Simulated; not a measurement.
Molecular dynamics of GeH4O2 (part 1 of 3)

The run: molecular dynamics of GeH4O2. Method and program: RKS PBE-D4/def2-SVP.

It belongs to a series of runs on one base structure; here: dynamics from the highest image of the converged band. Figures and captions count atoms from 1; the log counts them from 0 in places.

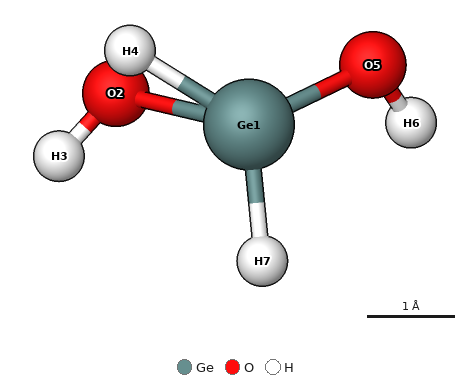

**Figure 1.** The input geometry (ball-and-stick view, seen at a tilt; atoms are numbered from 1 in the order of the input). Sticks mark near contacts. Bond lengths as drawn: Ge–H 1.58 to 1.62 Å, Ge–O 1.80 to 2.04 Å and H–O 0.98 Å.

Input:
```yaml
crystal:
  periodic: [false, false, false]
  atoms:
    - { symbol: Ge, position_ang: [0.177488, -0.042032, -0.358652] }
    - { symbol: O, position_ang: [0.622183, 0.222334, 1.619229] }
    - { symbol: H, position_ang: [0.637318, -0.65012, 2.069803] }
    - { symbol: H, position_ang: [1.551699, 0.090633, 0.487326] }
    - { symbol: O, position_ang: [-0.754604, 1.436645, -0.778884] }
    - { symbol: H, position_ang: [-1.712501, 1.305876, -0.642758] }
    - { symbol: H, position_ang: [-0.843583, -1.251635, -0.354663] }
basis:
  gaussian: { orbitals: def2-SVP }
hamiltonian:
  xc: pbe
  dispersion: d4
md:
  timestep: 0.5
  n_steps: 200
  ensemble: nve
  temperature: 100.0
  initial_velocities: maxwell_boltzmann
  seed: 8019
```

Hardware: 1 thread of Arm Neoverse V2, 24 GiB of memory available, shared host.

Run as:
```bash
dft run input.yaml --threads 1 --pin off --max-ram 2048MiB --backend cpu --events-out ev --progress --plain --runs-dir out
```

What the program printed:
```
Engine: dft, aarch64-unknown-linux-gnu
Functional definition: PBE
  parameter kappa = 0.804
  parameter beta = 0.06672455060314922
  exchange = pbe_x(kappa = kappa, mu = beta*pi^2/3)
  correlation = pbe_c(beta = beta)
869 factors; their error is unknown
mean field evaluation 1: about -60641.2640 eV, gradient 8.0e1 eV
mean field evaluation 2: about -60519.8204 eV, gradient 2.2e2 eV
mean field evaluation 4: about -60646.7660 eV, gradient 5.3e1 eV
mean field evaluation 8: about -60652.8338 eV, gradient 2.6e-1 eV
mean field evaluation 16: about -60652.7882 eV, gradient 2.5e-4 eV
mean field -60652.78817534 eV, -2228.9488535074 hartree, gradient 4.9e-5 eV, S^2 0.000000; 0 other end points of the search recorded, 0 dependent functions left out
the calculation of the forces begins
reference -60652.78820607 eV, -2228.9488546365 hartree; 26, 26 occupied and 54, 54 virtual orbitals, 869 factors
md step     0: t =     0.00 fs  T =   100.0 K  F+E_penalty+E_count = -60652.88186359 eV  E_kin = 0.064630 eV  conserved = -60652.81723359 eV  (27 SCF iters)
these checks for a lower state are left out or cut short: starts, cluster_reference, orbital_swaps, neighbouring_geometries, increment
869 factors; their error is unknown
mean field -60652.78787115 eV, -2228.9488423286 hartree, gradient 1.9e-5 eV, S^2 0.000000; 0 other end points of the search recorded, 0 dependent functions left out
the calculation of the forces begins
reference -60652.78790181 eV, -2228.9488434554 hartree; 26, 26 occupied and 54, 54 virtual orbitals, 869 factors
md step     1: t =     0.50 fs  T =    99.5 K  F+E_penalty+E_count = -60652.88154626 eV  E_kin = 0.064321 eV  conserved = -60652.81722482 eV  (29 SCF iters)
[... from here on the SCF iterations and repeated set-up lines of each step are left out, up to the last step ...]
md step     2: t =     1.00 fs  T =    98.1 K  F+E_penalty+E_count = -60652.88063510 eV  E_kin = 0.063431 eV  conserved = -60652.81720455 eV  (28 SCF iters)
md step     3: t =     1.50 fs  T =    96.3 K  F+E_penalty+E_count = -60652.87944011 eV  E_kin = 0.062259 eV  conserved = -60652.81718154 eV  (29 SCF iters)
md step     4: t =     2.00 fs  T =    94.6 K  F+E_penalty+E_count = -60652.87831517 eV  E_kin = 0.061149 eV  conserved = -60652.81716579 eV  (29 SCF iters)
md step     5: t =     2.50 fs  T =    93.4 K  F+E_penalty+E_count = -60652.87750483 eV  E_kin = 0.060342 eV  conserved = -60652.81716329 eV  (29 SCF iters)
md step     6: t =     3.00 fs  T =    92.7 K  F+E_penalty+E_count = -60652.87705298 eV  E_kin = 0.059880 eV  conserved = -60652.81717268 eV  (29 SCF iters)
md step     7: t =     3.50 fs  T =    92.3 K  F+E_penalty+E_count = -60652.87682321 eV  E_kin = 0.059637 eV  conserved = -60652.81718602 eV  (29 SCF iters)
md step     8: t =     4.00 fs  T =    91.9 K  F+E_penalty+E_count = -60652.87661957 eV  E_kin = 0.059426 eV  conserved = -60652.81719318 eV  (29 SCF iters)
md step     9: t =     4.50 fs  T =    91.5 K  F+E_penalty+E_count = -60652.87634202 eV  E_kin = 0.059155 eV  conserved = -60652.81718693 eV  (29 SCF iters)
md step    10: t =     5.00 fs  T =    91.2 K  F+E_penalty+E_count = -60652.87609780 eV  E_kin = 0.058932 eV  conserved = -60652.81716607 eV  (29 SCF iters)
md step    11: t =     5.50 fs  T =    91.4 K  F+E_penalty+E_count = -60652.87622092 eV  E_kin = 0.059086 eV  conserved = -60652.81713515 eV  (28 SCF iters)
md step    12: t =     6.00 fs  T =    93.0 K  F+E_penalty+E_count = -60652.87720221 eV  E_kin = 0.060101 eV  conserved = -60652.81710169 eV  (30 SCF iters)
md step    13: t =     6.50 fs  T =    96.7 K  F+E_penalty+E_count = -60652.87957249 eV  E_kin = 0.062500 eV  conserved = -60652.81707247 eV  (29 SCF iters)
md step    14: t =     7.00 fs  T =   103.3 K  F+E_penalty+E_count = -60652.88379652 eV  E_kin = 0.066746 eV  conserved = -60652.81705078 eV  (29 SCF iters)
md step    15: t =     7.50 fs  T =   113.2 K  F+E_penalty+E_count = -60652.89022480 eV  E_kin = 0.073191 eV  conserved = -60652.81703405 eV  (30 SCF iters)
md step    16: t =     8.00 fs  T =   127.1 K  F+E_penalty+E_count = -60652.89913055 eV  E_kin = 0.082116 eV  conserved = -60652.81701501 eV  (29 SCF iters)
md step    17: t =     8.50 fs  T =   145.2 K  F+E_penalty+E_count = -60652.91082439 eV  E_kin = 0.093841 eV  conserved = -60652.81698387 eV  (30 SCF iters)
md step    18: t =     9.00 fs  T =   168.5 K  F+E_penalty+E_count = -60652.92581369 eV  E_kin = 0.108883 eV  conserved = -60652.81693103 eV  (26 SCF iters)
md step    19: t =     9.50 fs  T =   198.2 K  F+E_penalty+E_count = -60652.94495377 eV  E_kin = 0.128102 eV  conserved = -60652.81685157 eV  (30 SCF iters)
md step    20: t =    10.00 fs  T =   236.4 K  F+E_penalty+E_count = -60652.96952681 eV  E_kin = 0.152778 eV  conserved = -60652.81674906 eV  (29 SCF iters)
md step    21: t =    10.50 fs  T =   285.6 K  F+E_penalty+E_count = -60653.00119528 eV  E_kin = 0.184558 eV  conserved = -60652.81663711 eV  (29 SCF iters)
md step    22: t =    11.00 fs  T =   348.5 K  F+E_penalty+E_count = -60653.04180272 eV  E_kin = 0.225260 eV  conserved = -60652.81654293 eV  (29 SCF iters)
md step    23: t =    11.50 fs  T =   427.8 K  F+E_penalty+E_count = -60653.09299368 eV  E_kin = 0.276485 eV  conserved = -60652.81650904 eV  (29 SCF iters, 3 dispersion substeps)
md step    24: t =    12.00 fs  T =   524.5 K  F+E_penalty+E_count = -60653.15559996 eV  E_kin = 0.338992 eV  conserved = -60652.81660839 eV  (28 SCF iters, 3 dispersion substeps)
md step    25: t =    12.50 fs  T =   637.0 K  F+E_penalty+E_count = -60653.22863756 eV  E_kin = 0.411679 eV  conserved = -60652.81695880 eV  (29 SCF iters, 3 dispersion substeps)
md step    26: t =    13.00 fs  T =   758.2 K  F+E_penalty+E_count = -60653.30772683 eV  E_kin = 0.490005 eV  conserved = -60652.81772134 eV  (28 SCF iters, 3 dispersion substeps)
md step    27: t =    13.50 fs  T =   872.7 K  F+E_penalty+E_count = -60653.38306725 eV  E_kin = 0.564052 eV  conserved = -60652.81901531 eV  (27 SCF iters, 3 dispersion substeps)
md step    28: t =    14.00 fs  T =   955.8 K  F+E_penalty+E_count = -60653.43837818 eV  E_kin = 0.617742 eV  conserved = -60652.82063598 eV  (28 SCF iters, 3 dispersion substeps)
md step    29: t =    14.50 fs  T =   979.8 K  F+E_penalty+E_count = -60653.45486069 eV  E_kin = 0.633238 eV  conserved = -60652.82162220 eV  (27 SCF iters, 3 dispersion substeps)
md step    30: t =    15.00 fs  T =   936.4 K  F+E_penalty+E_count = -60653.42554109 eV  E_kin = 0.605183 eV  conserved = -60652.82035766 eV  (27 SCF iters, 3 dispersion substeps)
md step    31: t =    15.50 fs  T =   866.4 K  F+E_penalty+E_count = -60653.37639485 eV  E_kin = 0.559938 eV  conserved = -60652.81645692 eV  (28 SCF iters, 3 dispersion substeps)
md step    32: t =    16.00 fs  T =   857.0 K  F+E_penalty+E_count = -60653.36708931 eV  E_kin = 0.553909 eV  conserved = -60652.81318043 eV  (28 SCF iters, 3 dispersion substeps)
md step    33: t =    16.50 fs  T =   973.3 K  F+E_penalty+E_count = -60653.44369119 eV  E_kin = 0.629052 eV  conserved = -60652.81463906 eV  (25 SCF iters, 3 dispersion substeps)
md step    34: t =    17.00 fs  T =  1184.1 K  F+E_penalty+E_count = -60653.58485317 eV  E_kin = 0.765273 eV  conserved = -60652.81958064 eV  (25 SCF iters, 3 dispersion substeps)
md step    35: t =    17.50 fs  T =  1385.8 K  F+E_penalty+E_count = -60653.71888230 eV  E_kin = 0.895624 eV  conserved = -60652.82325788 eV  (25 SCF iters, 3 dispersion substeps)
md step    36: t =    18.00 fs  T =  1492.9 K  F+E_penalty+E_count = -60653.78855451 eV  E_kin = 0.964875 eV  conserved = -60652.82367934 eV  (26 SCF iters, 3 dispersion substeps)
md step    37: t =    18.50 fs  T =  1486.5 K  F+E_penalty+E_count = -60653.78272238 eV  E_kin = 0.960717 eV  conserved = -60652.82200523 eV  (28 SCF iters, 3 dispersion substeps)
md step    38: t =    19.00 fs  T =  1397.6 K  F+E_penalty+E_count = -60653.72310874 eV  E_kin = 0.903265 eV  conserved = -60652.81984417 eV  (29 SCF iters, 3 dispersion substeps)
md step    39: t =    19.50 fs  T =  1273.6 K  F+E_penalty+E_count = -60653.64117542 eV  E_kin = 0.823140 eV  conserved = -60652.81803551 eV  (29 SCF iters, 3 dispersion substeps)
md step    40: t =    20.00 fs  T =  1157.1 K  F+E_penalty+E_count = -60653.56460271 eV  E_kin = 0.747817 eV  conserved = -60652.81678540 eV  (29 SCF iters, 3 dispersion substeps)
md step    41: t =    20.50 fs  T =  1078.6 K  F+E_penalty+E_count = -60653.51315600 eV  E_kin = 0.697116 eV  conserved = -60652.81603961 eV  (29 SCF iters, 3 dispersion substeps)
md step    42: t =    21.00 fs  T =  1057.1 K  F+E_penalty+E_count = -60653.49890471 eV  E_kin = 0.683203 eV  conserved = -60652.81570180 eV  (28 SCF iters, 3 dispersion substeps)
md step    43: t =    21.50 fs  T =  1101.2 K  F+E_penalty+E_count = -60653.52741060 eV  E_kin = 0.711680 eV  conserved = -60652.81573055 eV  (28 SCF iters, 3 dispersion substeps)
md step    44: t =    22.00 fs  T =  1210.1 K  F+E_penalty+E_count = -60653.59826244 eV  E_kin = 0.782085 eV  conserved = -60652.81617742 eV  (28 SCF iters, 3 dispersion substeps)
md step    45: t =    22.50 fs  T =  1372.6 K  F+E_penalty+E_count = -60653.70429547 eV  E_kin = 0.887106 eV  conserved = -60652.81718928 eV  (27 SCF iters, 3 dispersion substeps)
md step    46: t =    23.00 fs  T =  1563.6 K  F+E_penalty+E_count = -60653.82952871 eV  E_kin = 1.010573 eV  conserved = -60652.81895536 eV  (28 SCF iters, 3 dispersion substeps)
md step    47: t =    23.50 fs  T =  1741.2 K  F+E_penalty+E_count = -60653.94686631 eV  E_kin = 1.125365 eV  conserved = -60652.82150082 eV  (27 SCF iters, 3 dispersion substeps)
md step    48: t =    24.00 fs  T =  1848.7 K  F+E_penalty+E_count = -60654.01899083 eV  E_kin = 1.194822 eV  conserved = -60652.82416881 eV  (27 SCF iters, 3 dispersion substeps)
md step    49: t =    24.50 fs  T =  1833.6 K  F+E_penalty+E_count = -60654.01004178 eV  E_kin = 1.185072 eV  conserved = -60652.82497004 eV  (27 SCF iters, 3 dispersion substeps)
md step    50: t =    25.00 fs  T =  1693.1 K  F+E_penalty+E_count = -60653.91558856 eV  E_kin = 1.094265 eV  conserved = -60652.82132388 eV  (27 SCF iters, 3 dispersion substeps)
md step    51: t =    25.50 fs  T =  1518.2 K  F+E_penalty+E_count = -60653.79554940 eV  E_kin = 0.981232 eV  conserved = -60652.81431740 eV  (27 SCF iters, 3 dispersion substeps)
md step    52: t =    26.00 fs  T =  1454.6 K  F+E_penalty+E_count = -60653.75132232 eV  E_kin = 0.940093 eV  conserved = -60652.81122910 eV  (27 SCF iters, 3 dispersion substeps)
md step    53: t =    26.50 fs  T =  1561.9 K  F+E_penalty+E_count = -60653.82556966 eV  E_kin = 1.009475 eV  conserved = -60652.81609434 eV  (28 SCF iters, 3 dispersion substeps)
md step    54: t =    27.00 fs  T =  1744.5 K  F+E_penalty+E_count = -60653.95020945 eV  E_kin = 1.127482 eV  conserved = -60652.82272781 eV  (28 SCF iters, 3 dispersion substeps)
md step    55: t =    27.50 fs  T =  1859.8 K  F+E_penalty+E_count = -60654.02699427 eV  E_kin = 1.201991 eV  conserved = -60652.82500298 eV  (27 SCF iters, 3 dispersion substeps)
md step    56: t =    28.00 fs  T =  1843.9 K  F+E_penalty+E_count = -60654.01501167 eV  E_kin = 1.191706 eV  conserved = -60652.82330540 eV  (27 SCF iters, 3 dispersion substeps)
md step    57: t =    28.50 fs  T =  1721.3 K  F+E_penalty+E_count = -60653.93287207 eV  E_kin = 1.112473 eV  conserved = -60652.82039956 eV  (27 SCF iters, 3 dispersion substeps)
md step    58: t =    29.00 fs  T =  1552.4 K  F+E_penalty+E_count = -60653.82128676 eV  E_kin = 1.003301 eV  conserved = -60652.81798562 eV  (28 SCF iters, 3 dispersion substeps)
md step    59: t =    29.50 fs  T =  1392.6 K  F+E_penalty+E_count = -60653.71650910 eV  E_kin = 0.900013 eV  conserved = -60652.81649653 eV  (28 SCF iters, 3 dispersion substeps)
md step    60: t =    30.00 fs  T =  1278.3 K  F+E_penalty+E_count = -60653.64196567 eV  E_kin = 0.826188 eV  conserved = -60652.81577789 eV  (27 SCF iters, 3 dispersion substeps)
md step    61: t =    30.50 fs  T =  1228.3 K  F+E_penalty+E_count = -60653.60942105 eV  E_kin = 0.793849 eV  conserved = -60652.81557221 eV  (27 SCF iters, 3 dispersion substeps)
md step    62: t =    31.00 fs  T =  1248.1 K  F+E_penalty+E_count = -60653.62238347 eV  E_kin = 0.806648 eV  conserved = -60652.81573516 eV  (28 SCF iters, 3 dispersion substeps)
md step    63: t =    31.50 fs  T =  1333.6 K  F+E_penalty+E_count = -60653.67817550 eV  E_kin = 0.861875 eV  conserved = -60652.81630040 eV  (27 SCF iters, 3 dispersion substeps)
md step    64: t =    32.00 fs  T =  1470.0 K  F+E_penalty+E_count = -60653.76751875 eV  E_kin = 0.950064 eV  conserved = -60652.81745470 eV  (27 SCF iters, 3 dispersion substeps)
md step    65: t =    32.50 fs  T =  1628.7 K  F+E_penalty+E_count = -60653.87204842 eV  E_kin = 1.052629 eV  conserved = -60652.81941973 eV  (28 SCF iters, 3 dispersion substeps)
md step    66: t =    33.00 fs  T =  1763.4 K  F+E_penalty+E_count = -60653.96180066 eV  E_kin = 1.139659 eV  conserved = -60652.82214165 eV  (27 SCF iters, 3 dispersion substeps)
md step    67: t =    33.50 fs  T =  1815.0 K  F+E_penalty+E_count = -60653.99766840 eV  E_kin = 1.173003 eV  conserved = -60652.82466575 eV  (28 SCF iters, 3 dispersion substeps)
md step    68: t =    34.00 fs  T =  1737.7 K  F+E_penalty+E_count = -60653.94769328 eV  E_kin = 1.123063 eV  conserved = -60652.82463004 eV  (28 SCF iters, 3 dispersion substeps)
md step    69: t =    34.50 fs  T =  1550.1 K  F+E_penalty+E_count = -60653.82165409 eV  E_kin = 1.001802 eV  conserved = -60652.81985193 eV  (27 SCF iters, 3 dispersion substeps)
md step    70: t =    35.00 fs  T =  1366.8 K  F+E_penalty+E_count = -60653.69652222 eV  E_kin = 0.883386 eV  conserved = -60652.81313606 eV  (28 SCF iters, 3 dispersion substeps)
md step    71: t =    35.50 fs  T =  1327.4 K  F+E_penalty+E_count = -60653.66999659 eV  E_kin = 0.857889 eV  conserved = -60652.81210807 eV  (27 SCF iters, 3 dispersion substeps)
md step    72: t =    36.00 fs  T =  1452.7 K  F+E_penalty+E_count = -60653.75682974 eV  E_kin = 0.938849 eV  conserved = -60652.81798088 eV  (27 SCF iters, 3 dispersion substeps)
md step    73: t =    36.50 fs  T =  1623.5 K  F+E_penalty+E_count = -60653.87277621 eV  E_kin = 1.049292 eV  conserved = -60652.82348457 eV  (28 SCF iters, 3 dispersion substeps)
md step    74: t =    37.00 fs  T =  1713.2 K  F+E_penalty+E_count = -60653.93163047 eV  E_kin = 1.107244 eV  conserved = -60652.82438622 eV  (26 SCF iters, 3 dispersion substeps)
md step    75: t =    37.50 fs  T =  1683.5 K  F+E_penalty+E_count = -60653.91029514 eV  E_kin = 1.088037 eV  conserved = -60652.82225827 eV  (26 SCF iters, 3 dispersion substeps)
md step    76: t =    38.00 fs  T =  1568.6 K  F+E_penalty+E_count = -60653.83347405 eV  E_kin = 1.013818 eV  conserved = -60652.81965637 eV  (26 SCF iters, 3 dispersion substeps)
md step    77: t =    38.50 fs  T =  1423.1 K  F+E_penalty+E_count = -60653.73749860 eV  E_kin = 0.919755 eV  conserved = -60652.81774328 eV  (27 SCF iters, 3 dispersion substeps)
md step    78: t =    39.00 fs  T =  1291.2 K  F+E_penalty+E_count = -60653.65110064 eV  E_kin = 0.834494 eV  conserved = -60652.81660639 eV  (27 SCF iters, 3 dispersion substeps)
md step    79: t =    39.50 fs  T =  1201.1 K  F+E_penalty+E_count = -60653.59223897 eV  E_kin = 0.776241 eV  conserved = -60652.81599828 eV  (28 SCF iters, 3 dispersion substeps)
md step    80: t =    40.00 fs  T =  1168.3 K  F+E_penalty+E_count = -60653.57082550 eV  E_kin = 0.755085 eV  conserved = -60652.81574036 eV  (28 SCF iters, 3 dispersion substeps)
md step    81: t =    40.50 fs  T =  1199.5 K  F+E_penalty+E_count = -60653.59105473 eV  E_kin = 0.775224 eV  conserved = -60652.81583113 eV  (28 SCF iters, 3 dispersion substeps)
md step    82: t =    41.00 fs  T =  1291.9 K  F+E_penalty+E_count = -60653.65136169 eV  E_kin = 0.834937 eV  conserved = -60652.81642469 eV  (26 SCF iters, 3 dispersion substeps)
md step    83: t =    41.50 fs  T =  1430.3 K  F+E_penalty+E_count = -60653.74219284 eV  E_kin = 0.924430 eV  conserved = -60652.81776326 eV  (26 SCF iters, 3 dispersion substeps)
md step    84: t =    42.00 fs  T =  1582.5 K  F+E_penalty+E_count = -60653.84277625 eV  E_kin = 1.022757 eV  conserved = -60652.82001900 eV  (26 SCF iters, 3 dispersion substeps)
md step    85: t =    42.50 fs  T =  1697.0 K  F+E_penalty+E_count = -60653.91964622 eV  E_kin = 1.096754 eV  conserved = -60652.82289181 eV  (25 SCF iters, 3 dispersion substeps)
md step    86: t =    43.00 fs  T =  1714.8 K  F+E_penalty+E_count = -60653.93316702 eV  E_kin = 1.108246 eV  conserved = -60652.82492134 eV  (28 SCF iters, 3 dispersion substeps)
md step    87: t =    43.50 fs  T =  1605.6 K  F+E_penalty+E_count = -60653.86111946 eV  E_kin = 1.037719 eV  conserved = -60652.82339997 eV  (28 SCF iters, 3 dispersion substeps)
md step    88: t =    44.00 fs  T =  1421.9 K  F+E_penalty+E_count = -60653.73628406 eV  E_kin = 0.918978 eV  conserved = -60652.81730627 eV  (27 SCF iters, 3 dispersion substeps)
md step    89: t =    44.50 fs  T =  1301.4 K  F+E_penalty+E_count = -60653.65300890 eV  E_kin = 0.841084 eV  conserved = -60652.81192516 eV  (27 SCF iters, 3 dispersion substeps)
md step    90: t =    45.00 fs  T =  1352.9 K  F+E_penalty+E_count = -60653.68841662 eV  E_kin = 0.874358 eV  conserved = -60652.81405839 eV  (27 SCF iters, 3 dispersion substeps)
md step    91: t =    45.50 fs  T =  1533.8 K  F+E_penalty+E_count = -60653.81208562 eV  E_kin = 0.991274 eV  conserved = -60652.82081123 eV  (27 SCF iters, 3 dispersion substeps)
md step    92: t =    46.00 fs  T =  1701.0 K  F+E_penalty+E_count = -60653.92401298 eV  E_kin = 1.099374 eV  conserved = -60652.82463911 eV  (27 SCF iters, 3 dispersion substeps)
md step    93: t =    46.50 fs  T =  1756.3 K  F+E_penalty+E_count = -60653.95904248 eV  E_kin = 1.135122 eV  conserved = -60652.82392033 eV  (28 SCF iters, 3 dispersion substeps)
md step    94: t =    47.00 fs  T =  1696.8 K  F+E_penalty+E_count = -60653.91797020 eV  E_kin = 1.096657 eV  conserved = -60652.82131333 eV  (27 SCF iters, 3 dispersion substeps)
md step    95: t =    47.50 fs  T =  1571.0 K  F+E_penalty+E_count = -60653.83433115 eV  E_kin = 1.015362 eV  conserved = -60652.81896876 eV  (27 SCF iters, 3 dispersion substeps)
md step    96: t =    48.00 fs  T =  1430.6 K  F+E_penalty+E_count = -60653.74204018 eV  E_kin = 0.924580 eV  conserved = -60652.81745982 eV  (28 SCF iters, 3 dispersion substeps)
md step    97: t =    48.50 fs  T =  1311.9 K  F+E_penalty+E_count = -60653.66445194 eV  E_kin = 0.847864 eV  conserved = -60652.81658832 eV  (28 SCF iters, 3 dispersion substeps)
md step    98: t =    49.00 fs  T =  1237.2 K  F+E_penalty+E_count = -60653.61567824 eV  E_kin = 0.799580 eV  conserved = -60652.81609818 eV  (27 SCF iters, 3 dispersion substeps)
md step    99: t =    49.50 fs  T =  1219.0 K  F+E_penalty+E_count = -60653.60376494 eV  E_kin = 0.787847 eV  conserved = -60652.81591773 eV  (27 SCF iters, 3 dispersion substeps)
md step   100: t =    50.00 fs  T =  1261.7 K  F+E_penalty+E_count = -60653.63159711 eV  E_kin = 0.815448 eV  conserved = -60652.81614887 eV  (28 SCF iters, 3 dispersion substeps)
md step   101: t =    50.50 fs  T =  1359.1 K  F+E_penalty+E_count = -60653.69537600 eV  E_kin = 0.878385 eV  conserved = -60652.81699144 eV  (27 SCF iters, 3 dispersion substeps)
md step   102: t =    51.00 fs  T =  1490.2 K  F+E_penalty+E_count = -60653.78178754 eV  E_kin = 0.963145 eV  conserved = -60652.81864207 eV  (28 SCF iters, 3 dispersion substeps)
md step   103: t =    51.50 fs  T =  1616.3 K  F+E_penalty+E_count = -60653.86565448 eV  E_kin = 1.044591 eV  conserved = -60652.82106325 eV  (28 SCF iters, 3 dispersion substeps)
```

The PBE-D4/def2-SVP dynamics run behind this (7 atoms in its input) needed 5.6 min (wall time) on one thread of Arm Neoverse V2. The machine was shared, and the program was a development build.
